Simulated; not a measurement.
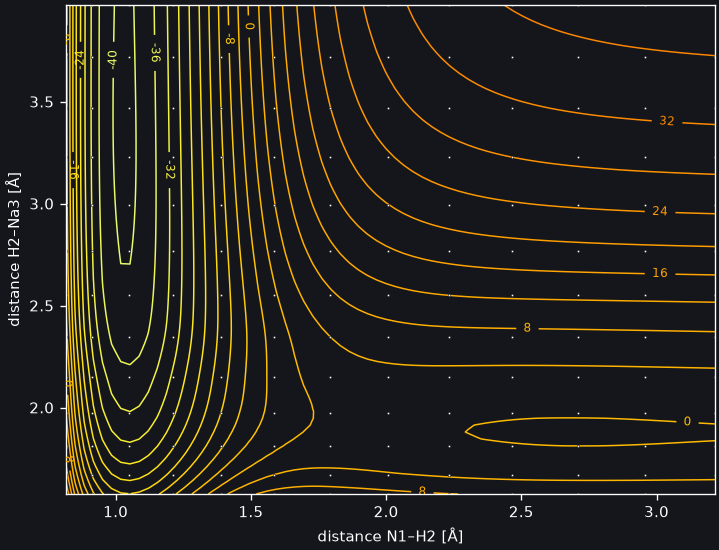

Energy landscape of the system N + HNa, spin multiplicity 4. 
- Coordinates scanned: (1) distance N1–H2; (2) distance H2–Na3.
- Nothing is relaxed (the angle N1–H2–Na3 is fixed at 180 degrees).
- Grid: 13 × 13 points.
- All energies are given in kcal/mol relative to N far from the relaxed HNa (each part in its own basis).
- In part of the range the unrestricted reference is strongly spin-contaminated.
- Method: UKS BHLYP-D4/aug-cc-pVTZ.

The picture shows contour lines labelled in kcal/mol, dots at the grid points. Between grid points the surface is interpolated. 

Describe this landscape.

The lowest grid point is at distance N1–H2 = 1.050 Å, distance H2–Na3 = 3.227 Å, −41 kcal/mol from N far from the relaxed HNa (each part in its own basis). Some other grid points that lie below all their computed neighbours, which need not make them true minima: distance N1–H2 = 2.710 Å, distance H2–Na3 = 1.810 Å (41 kcal/mol higher). The highest grid point, distance N1–H2 = 3.216 Å, distance H2–Na3 = 3.976 Å, lies 79 kcal/mol above the lowest. On the interpolated surface the lowest path from the side where the first distance is long, about distance N1–H2 = 2.98 Å, distance H2–Na3 = 1.88 Å, to the side where the second distance is long, about distance N1–H2 = 1.02 Å, distance H2–Na3 = 3.74 Å, has its top at about distance N1–H2 = 1.90 Å, distance H2–Na3 = 1.92 Å, about 0.91 kcal/mol above the start and 41 kcal/mol above the end.

Time for the 169 points that were run: 18 min on 1 thread of Arm Neoverse V1, with other jobs on the host.
